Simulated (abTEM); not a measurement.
# Atom columns of LiBr along [001]: a STEM simulation

LiBr, cubic, space group Fm3̄m (No. 225); a = 5.526 Å. Multislice simulation (abTEM) with 200 keV electrons focused to a probe of 18 mrad half-angle, through 44 Å of crystal along [001], averaged over 2 snapshots of vibrating atoms. The potential is that of free atoms plus the change by bonding from a density by PBE in GPAW (a 550 eV cutoff and 6 × 6 × 6 k-points). Columns that are equal by symmetry are averaged.

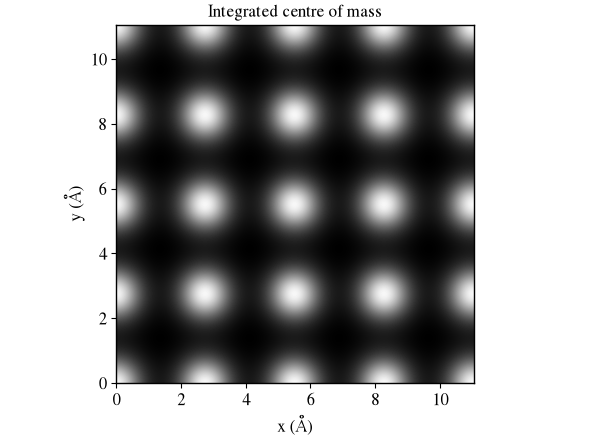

The integrated centre-of-mass signal is built from the deflection of the beam and is bright on the atoms.

Measured cost: 13 s on 1 thread of Arm Neoverse V2, shared host (abTEM, STEM image, LiBr).
